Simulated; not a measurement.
Input

```
crystal:
  periodic: [false, false, false]
  atoms:
    - { symbol: Ga, position_ang: [0.0, 0.0, 0.0] }
    - { symbol: H, position_ang: [0.0, 0.0, 1.92] }
    - { symbol: Cl, position_ang: [1.9398, 0.0, -1.12] }
    - { symbol: O, position_ang: [-1.5501, 0.0, -0.895] }
    - { symbol: H, position_ang: [-2.0598, -0.8467, -0.6865] }
    - { symbol: Cl, position_ang: [0.5342, -2.3505, 0.8009] }
    - { symbol: H, position_ang: [0.2185, -0.9616, 1.9581] }
basis:
  gaussian: { orbitals: def2-SVPD }
hamiltonian:
  xc: pbe0
relax:
  f_tol: 0.15
  max_steps: 25
  restrain:
    - { distance: [0, 5], at: 2.24, k: 30.0 }
    - { distance: [6, 1], at: 0.66, k: 30.0 }
    - { distance: [0, 1], at: 2.77, k: 30.0 }
    - { distance: [6, 5], at: 2.57, k: 30.0 }
output:
  orbitals: {}
```

Run with:

```sh
dft run input.yaml --threads 4 --pin off --max-ram 5120MiB --backend cpu --events-out ev --progress --plain --runs-dir out
```

The fields are those of the run's last geometry, not of the input's.

Not at a stationary point (largest force 1.8 eV/Å).

Method: RKS PBE0/def2-SVPD.

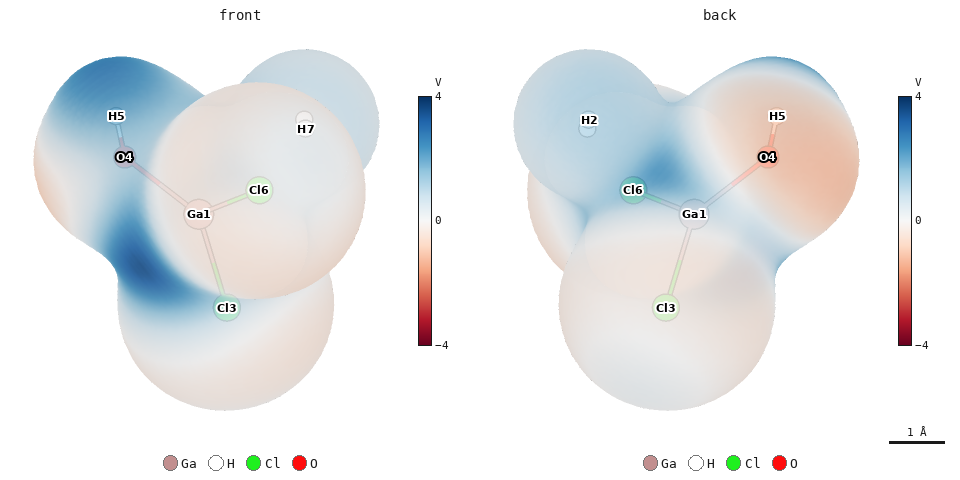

Cl2GaHO···H2. The molecular electrostatic potential painted on the density surface at 0.002 e/bohr³, seen from the front and from behind; the colour scale runs from red (negative) to blue (positive).

**Describe the electrostatic potential map.**

The most negative region (about −1.2 V, or −28 kcal/mol for a unit charge) lies over O4, the most positive (about +3.3 V, or +76 kcal/mol for a unit charge) over Ga1. Cl3 shows a σ-hole: about +0.2 V at the tip opposite its bond, against about −0.2 V on its flanks. O4 is a likely acceptor of a hydrogen bond.

Timing: the PBE0/def2-SVPD relaxation behind this (7 atoms in its input) took 25 s of wall time on 4 threads of Arm Neoverse V2, with a peak memory of 0.41 GiB. The host was shared, so the time is rough. The program was a development build.
